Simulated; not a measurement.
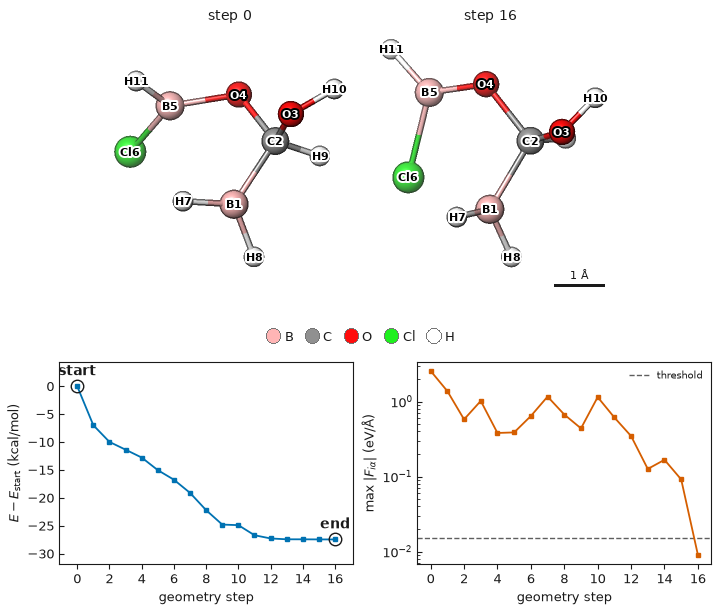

First and last geometry of a relaxation of CH5B2ClO2, with the history of the run. A ball-and-stick model, seen at a tilt.

The run was meant to prepare an end point of a later path (torsion) calculation, from a guessed geometry; whether the relaxed structure still is that end point isn't judged here.

These are results of RKS CAM-B3LYP/def2-SVP, not measurements. (no spin polarisation; force threshold 0.015 eV/Å; at most 40 steps)

> Did the run converge, and what did it change?

It converged. Over 16 geometry steps the energy falls by 27.4 kcal/mol. The largest force component goes from 2.6 to 0.0091 eV/Å. The atom that moves furthest after the best rigid fit is H11 (1.34 Å). Largest moves by element: H 1.34 Å, Cl 1.07 Å, O 0.67 Å, B 0.28 Å, C 0.12 Å. Among the contacts that change: B1–Cl6 3.375 → 2.247 Å, B1–B5 2.589 → 2.817 Å, O4–B5 1.407 → 1.310 Å, C2–O4 1.409 → 1.470 Å. Bond angles that change, for instance: C2–O4–B5 113.3° → 120.7°, O4–C2–H9 109.4° → 103.3°, C2–B1–H7 121.9° → 116.0°. Among other motions, torsion angles change about O4–B5 by about 95°, C2–O4 by about 45°.

```json
{"step": "0", "E − E(0), kcal/mol": "0.00", "largest force component, eV/Å": "2.5585"}
{"step": "1", "E − E(0), kcal/mol": "-6.98", "largest force component, eV/Å": "1.3766"}
{"step": "2", "E − E(0), kcal/mol": "-9.97", "largest force component, eV/Å": "0.5786"}
{"step": "3", "E − E(0), kcal/mol": "-11.36", "largest force component, eV/Å": "1.0191"}
{"step": "4", "E − E(0), kcal/mol": "-12.77", "largest force component, eV/Å": "0.3811"}
{"step": "5", "E − E(0), kcal/mol": "-15.03", "largest force component, eV/Å": "0.3878"}
{"step": "6", "E − E(0), kcal/mol": "-16.74", "largest force component, eV/Å": "0.6415"}
{"step": "7", "E − E(0), kcal/mol": "-19.10", "largest force component, eV/Å": "1.1639"}
{"step": "8", "E − E(0), kcal/mol": "-22.20", "largest force component, eV/Å": "0.6716"}
{"step": "9", "E − E(0), kcal/mol": "-24.78", "largest force component, eV/Å": "0.4389"}
{"step": "10", "E − E(0), kcal/mol": "-24.88", "largest force component, eV/Å": "1.1459"}
{"step": "11", "E − E(0), kcal/mol": "-26.69", "largest force component, eV/Å": "0.6129"}
{"step": "12", "E − E(0), kcal/mol": "-27.27", "largest force component, eV/Å": "0.3467"}
{"step": "13", "E − E(0), kcal/mol": "-27.42", "largest force component, eV/Å": "0.1264"}
{"step": "14", "E − E(0), kcal/mol": "-27.42", "largest force component, eV/Å": "0.1672"}
{"step": "15", "E − E(0), kcal/mol": "-27.44", "largest force component, eV/Å": "0.0916"}
{"step": "16", "E − E(0), kcal/mol": "-27.45", "largest force component, eV/Å": "0.0091"}
```

Time and hardware: the CAM-B3LYP/def2-SVP relaxation behind this (11 atoms in its input) took 67 s of wall time on 2 threads of Arm Neoverse V1, with a peak memory of 0.31 GiB. Launch command: `dft run input.yaml --threads 2 --pin off --max-ram 3072MiB --backend cpu --events-out ev --progress --plain --runs-dir out`. The host was shared with other jobs. The program was a development build.
